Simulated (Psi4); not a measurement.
# AuBr (bromogold): M06-L/def2-SVP (core potential, sweep point 8)

Aim: the vertical ionisation energy of AuBr (bromogold) at M06-L/def2-SVP (core potential, sweep point 8), from 2 runs. 

Program for the calculation: Psi4 1.11.

4 further runs of the same task are left out: 4 set aside as unsound or not needed.

## (1) The molecule

AuBr has 2 atoms, charge 0, and is taken as a singlet. As SMILES, `[Br][Au]`. Geometry: relaxed at PBE0-D4/def2-TZVP.

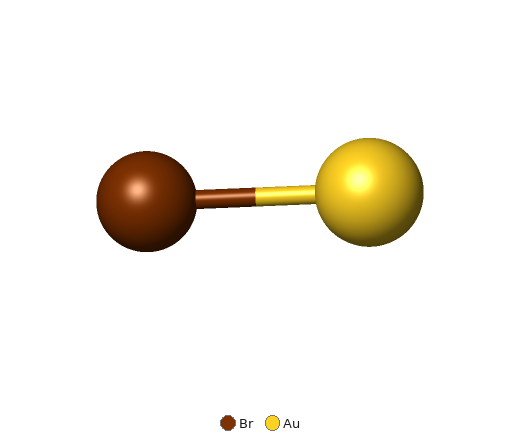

Viewed from a chosen angle; bromine brown, gold amber.

## (2) The energy at M06-L/def2-SVP (core potential, sweep point 8)

job.in

```
memory 1600 MB

molecule system {
  0 1
  Br     1.015100    -0.384900     0.506300
  Au    -0.985700     0.324700    -0.502200
  units angstrom
  symmetry c1
}

set globals {
  basis                def2-SVP
  reference            rks
  puream               true
  scf_type             pk
  dft_radial_points    250
  dft_spherical_points 1202
}

E, wfn = energy('m06-l', return_wfn=True)
```

Started as:

```
$ psi4 job.in job.out -n 1
```

job.out, cut to the lines that bear on the results:

```text
[...]
    !!!  WARNING: ECP capability is in beta. Please check occupations closely.  !!!
[...]
  Running in c1 symmetry.
[...]
  Nuclear repulsion =  149.728201059582119
[...]
  Multiplicity = 1
[...]
  Nalpha       = 27
  Nbeta        = 27
[...]
    Number of basis functions: 64
[...]
   @RKS iter   1: -2709.18401842239746   -1.40254e+00   2.27273e-02 ADIIS/DIIS
[...]
   @RKS iter  10: -2709.58409250952081   -3.86672e-09   3.25416e-07 DIIS
[...]
    Orbital Energies [Eh]
    ---------------------
    Doubly Occupied:
       1A   -482.058687     2A    -62.336265     3A    -56.060503
       4A    -56.056514     5A    -56.056514     6A     -8.679222
       7A     -6.457551     8A     -6.442688     9A     -6.442688
      10A     -4.086452    11A     -2.528198    12A     -2.524590
      13A     -2.524590    14A     -2.513437    15A     -2.513437
      16A     -2.300971    17A     -2.284042    18A     -2.284042
      19A     -0.707021    20A     -0.367269    21A     -0.323332
      22A     -0.323332    23A     -0.287560    24A     -0.287559
      25A     -0.261520    26A     -0.238646    27A     -0.238646
[...]
  @RKS Final Energy: -2709.58409250952081
   => Energetics <=
    Nuclear Repulsion Energy =            149.7282010595821191
    One-Electron Energy =               -4120.3635547785252129
    Two-Electron Energy =                1365.2983355063479394
    DFT Exchange-Correlation Energy =    -104.2470742969258026
    Empirical Dispersion Energy =           0.0000000000000000
    VV10 Nonlocal Energy =                  0.0000000000000000
    Total Energy =                      -2709.5840925095208149
[...]
 Multipole Moments:
 ------------------------------------------------------------------------------------
     Multipole            Electronic (a.u.)      Nuclear  (a.u.)        Total (a.u.)
 ------------------------------------------------------------------------------------
 L = 1.  Multiply by 2.5417464519 to convert [e a0] to [Debye]
 Dipole X            :         -0.0000017           -0.0000000           -0.0000017
 Dipole Y            :         -0.0000000            0.0000000           -0.0000000
 Dipole Z            :        -88.1340535           86.8423874           -1.2916661
 Magnitude           :                                                    1.2916661
[...]
```

Wall time 16 s (1 thread of Intel Xeon 6975P-C (Granite Rapids), shared host); peak memory 1.3 GiB.

## (3) The doublet cation

job.dat

```
memory 1600 mb

molecule geom {
  1 2
  Br     1.015100    -0.384900     0.506300
  Au    -0.985700     0.324700    -0.502200
  symmetry c1
}

set basis def2-SVP
set reference uks
set puream true
set scf_type pk
set dft_radial_points 250
set dft_spherical_points 1202
set maxiter 150

energy_value, wavefunction = energy("m06-l", return_wfn=True)
print_variables()
```

Started as:

```
$ psi4 -n 1 job.dat job.out
```

job.out, cut to the lines that bear on the results:

```text
[...]
    !!!  WARNING: ECP capability is in beta. Please check occupations closely.  !!!
[...]
  Running in c1 symmetry.
[...]
  Nuclear repulsion =  149.728201059582119
[...]
  Multiplicity = 2
[...]
  Nalpha       = 27
  Nbeta        = 26
[...]
    Number of basis functions: 64
[...]
   @UKS iter   1: -2708.72613087295440   -9.44650e-01   2.31131e-02 DIIS/ADIIS
[...]
   @UKS iter  11: -2709.22492250949017   -1.90503e-08   5.58132e-07 DIIS
[...]
   @S^2 Observed:                7.543785712E-01
[...]
    Orbital Energies [Eh]
    ---------------------
    Alpha Occupied:
       1A   -482.373641     2A    -62.649574     3A    -56.375186
       4A    -56.372078     5A    -56.368753     6A     -8.991796
       7A     -6.768859     8A     -6.762659     9A     -6.750114
      10A     -4.350446    11A     -2.842407    12A     -2.841925
      13A     -2.832588    14A     -2.827895    15A     -2.825882
      16A     -2.567805    17A     -2.554218    18A     -2.540326
      19A     -1.017059    20A     -0.641402    21A     -0.610302
      22A     -0.585677    23A     -0.544738    24A     -0.544095
      25A     -0.539996    26A     -0.515282    27A     -0.511046
    Alpha Virtual:
[...]
  @UKS Final Energy: -2709.22492250949017
   => Energetics <=
    Nuclear Repulsion Energy =            149.7282010595821191
    One-Electron Energy =               -4104.7122066844449364
    Two-Electron Energy =                1349.7170953124405059
    DFT Exchange-Correlation Energy =    -103.9580121970680864
    Empirical Dispersion Energy =           0.0000000000000000
    VV10 Nonlocal Energy =                  0.0000000000000000
    Total Energy =                      -2709.2249225094901703
[...]
 Multipole Moments:
 ------------------------------------------------------------------------------------
     Multipole            Electronic (a.u.)      Nuclear  (a.u.)        Total (a.u.)
 ------------------------------------------------------------------------------------
 L = 1.  Multiply by 2.5417464519 to convert [e a0] to [Debye]
 Dipole X            :          0.0000080           -0.0000000            0.0000080
 Dipole Y            :          0.0000001            0.0000000            0.0000001
 Dipole Z            :        -86.9768765           86.8423874           -0.1344891
 Magnitude           :                                                    0.1344891
[...]
```

Run time: 23 s. Hardware: 1 thread of Intel Xeon 6975P-C (Granite Rapids), shared host; peak memory 1.3 GiB.

## (4) Summary of results

Level: M06-L/def2-SVP (core potential, sweep point 8).

| quantity | value |
| --- | --- |
| singlet AuBr: total energy | -2709.58409 Eh |
| singlet AuBr: dipole moment | 3.28 D |
| singlet AuBr: HOMO energy | -6.49 eV |
| singlet AuBr: LUMO energy | -3.96 eV |
| singlet AuBr: HOMO–LUMO gap | 2.53 eV |
| doublet cation: total energy | -2709.22492 Eh |
| doublet cation: HOMO energy (highest over α and β) | -13.56 eV |
| doublet cation: LUMO energy (lowest over α and β) | -13.17 eV |
| doublet cation: ⟨S²⟩ | 0.754 |
| vertical ionisation energy (to the doublet cation) | 9.774 eV |

What this shows: Removing an electron at fixed nuclei costs 9.77 eV (225 kcal/mol). The negative HOMO energy of the first species, 6.49 eV, lies 3.28 eV below that difference.
